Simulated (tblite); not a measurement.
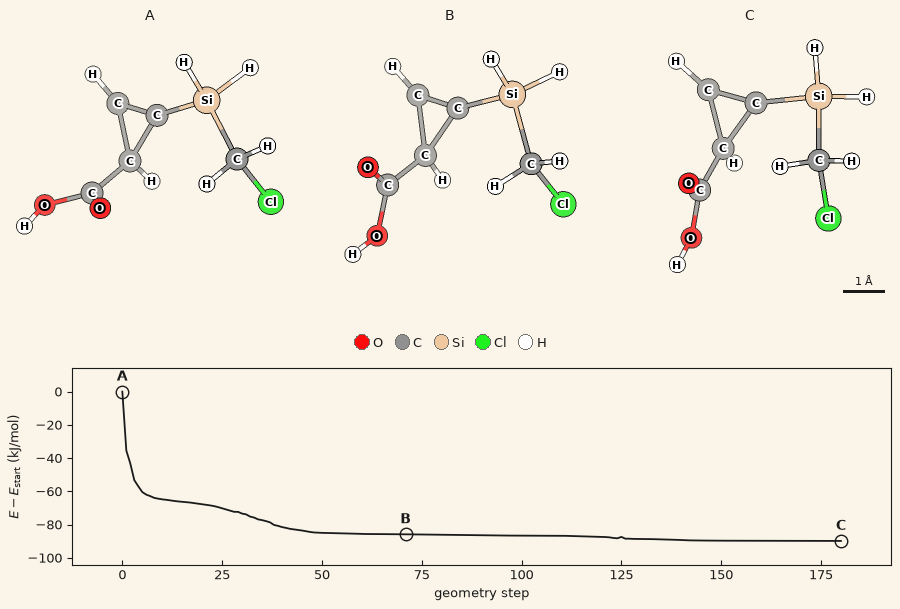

Frames of a relaxation of C$_{5}$H$_{7}$ClO$_{2}$Si, marked on the history of the run. A ball-and-stick model, seen at a tilt.

Computed with tblite, GFN2-xTB geometry optimisation, gas phase. 

What happens along the run?

Answer. Over 180 geometry steps the energy falls by 89.8 kJ/mol. The atom that moves furthest after the best rigid fit is an H atom (1.60 Å). By element the largest moves are H 1.60 Å, O 1.40 Å, Cl 1.14 Å, C 0.52 Å, Si 0.35 Å. Near-neighbour distances that change, for instance: C–Si 1.705 → 1.858 Å, C–C 1.451 → 1.534 Å, C–Si 1.839 → 1.912 Å, C–C 1.452 → 1.500 Å. Bond angles that change, for instance: C–Si–C 115.6° → 104.4°, H–Si–H 103.7° → 113.5°, C–O–H 103.0° → 110.0°. Among other motions, torsion angles change about C–C by about 70°. Cost: 2.8 s on 1 thread of Arm Neoverse N1, on a shared host. From step 0 to 71: an O atom moves most (1.28 Å), energy −85.8 kJ/mol. From step 71 to 180: the Cl atom moves most (1.02 Å), energy −3.99 kJ/mol.
